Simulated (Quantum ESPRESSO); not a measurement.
# Energy and gap at +3 % biaxial strain: alpha-Ga2Se3 ferroelectric layer, 1 layer

How the rows were computed: Quantum ESPRESSO 7.5 driven by ASE, PBE, GBRV ultrasoft, ESM (bc1); atomic heights clamped; cell area 12.765 Å² at zero strain.

| strain (%) | energy (meV a cell) | gap on the mesh (eV) |
| --- | --- | --- |
| −3 | 112.34 | 1.048 |
| −1.5 | 27.62 | 0.986 |
| 0 | 0.00 | 0.928 |
| +1.5 | 22.30 | 0.874 |

To predict: What are energy and gap at +3 %, and how stiff is the sheet?

By hand: About zero, E'' = (27.62 + 22.30 − 2 × 0.00)/1.5² = 22.19 meV per %² and E' = (22.30 − 27.62)/3 = −1.77 meV per %. With E = A K ε², where K = (C11 + C22)/2 + C12 (C11 + C12 for a hexagonal sheet), K = 22.19 × 10/(2 × 12.765) × 16.02 = 139 N/m. The parabola gives E(+3 %) = 0.00 + 3 × (−1.77) + 4.5 × 22.19 = 94.5 meV. Continuing the last slope, the gap is 2 × 0.874 − 0.928 = 0.820 eV.

**Check.** E = 88.2 meV and the gap 0.826 eV. The parabola misses by +6.3 meV, too high, since bonds soften under tension. The gap's line misses by −0.006 eV.

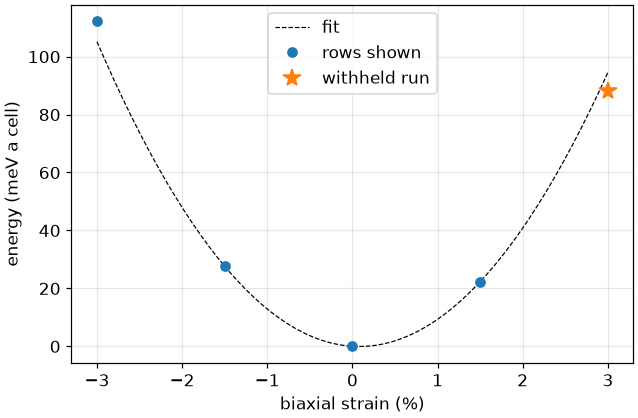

The rows shown, the fit and the withheld run.

**Limits.** Clamped heights stiffen sheets with several planes. Semilocal gap, no spin-orbit coupling.

Cost of the run (Quantum ESPRESSO, whole script of 5 runs, PBE, Ga2Se3, k-mesh 12×12×1, cutoff 40 Ry): 5.8 min of wall time on 4 MPI ranks of Arm Neoverse V2, shared host.
